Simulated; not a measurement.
# Errors in the atomisation enthalpy at 298 K

8 molecules with nitrogen; the atomisation enthalpy at 298 K in kJ/mol, computed less measured. Shapes, held fixed at every level: PBE0-D4/def2-TZVP. Flexible molecules stand in one conformer, not always the lowest. Thermal terms are harmonic and unscaled (PBE0-D4/def2-TZVP); the spin-orbit lowering of the free atoms is taken from their spectra. Programs: an electronic-structure code. Measured values: Active Thermochemical Tables, CRC Handbook of Chemistry and Physics, NIST-JANAF tables.

Levels: A = PBE-D4/def2-TZVPP; B = CCSD(T)/def2-TZVPP; C = CCSD(T)/CBS estimate.

| molecule | from tabulated heats | A | B | C |
| --- | --- | --- | --- | --- |
| N2 (nitrogen) | 945 | +62 | -50 | -8 |
| NOF (nitrosyl fluoride) | 867 | +162 | -38 | +14 |
| NH3 (ammonia) | 1172 | +13 | -39 | +3 |
| CH3N (methanimine) | 1755 | +55 | -56 | -3 |
| C2H7N (ethanamine) | 3480 | +64 | -89 | 0 |
| C3H7NO (propionamide) | 4657 | +142 | -138 | -12 |
| C5H7N (2-methyl-1H-pyrrole) | 5509 | +204 | -163 | -19 |
| C6H9N (cyclopentanecarbonitrile) | 6692 | +179 | -190 | -34 |

Problem. Sum up the errors.

Solution. 
```csv
level,kind,mean error,mean absolute error,worst case
PBE-D4/def2-TZVPP,GGA,+110.1,110.1,C5H7N
CCSD(T)/def2-TZVPP,coupled cluster or CI,-95.4,95.4,C6H9N
CCSD(T)/CBS estimate,coupled cluster or CI,-7.4,11.6,C6H9N
```

On this set CCSD(T)/CBS estimate has the smallest mean absolute error and PBE-D4/def2-TZVPP the largest. PBE-D4/def2-TZVPP is too high in 8 of 8; CCSD(T)/def2-TZVPP is too low in 8 of 8. The tabulated value of NOF is in doubt (older tables, estimates, or at odds with other calculations) and kept here. Over the 7 molecules whose values aren't doubted the mean absolute errors are A 102.7; B 103.6; C 11.3. For CCSD(T)/def2-TZVPP the error grows with the size of the molecule. Correlated wave functions converge slowly with the basis. The CBS estimate extrapolates MP2 from def2-TZVPP and def2-QZVPP and adds CCSD(T) − MP2 in the triple-zeta set or, for some species, extrapolates the CCSD(T) correlation energy itself, cores frozen. The set is small.

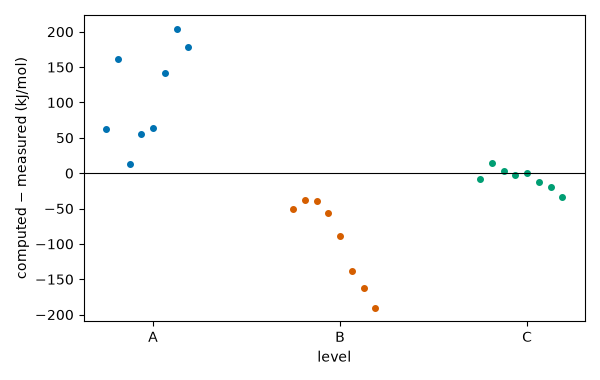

Errors of each level, one point a molecule.

Wall time of the runs with 2 to 16 atoms in the input, where recorded: PBE-D4/def2-TZVPP single point (8 runs), 0.4 to 16 s each on 2 to 4 threads, plus one NVIDIA H100 GPU for one of the runs; CCSD(T)/def2-TZVPP single point (8 runs), 0.55 s to 2.8 min each on 2 to 4 threads, plus one NVIDIA H100 GPU for one of the runs; PBE0-D4/def2-TZVP vibrational analysis (8 runs), 2.1 s to 4.1 min each on 2 to 4 threads, plus one NVIDIA H100 GPU for one of the runs. They ran on 2 to 4 threads of various AMD EPYC, Arm Neoverse and Intel Xeon processors (where recorded), plus one NVIDIA H100 GPU for 3 of the runs. This isn't a like-for-like benchmark. Some hosts and some GPUs were shared with other jobs. The program was a development build.
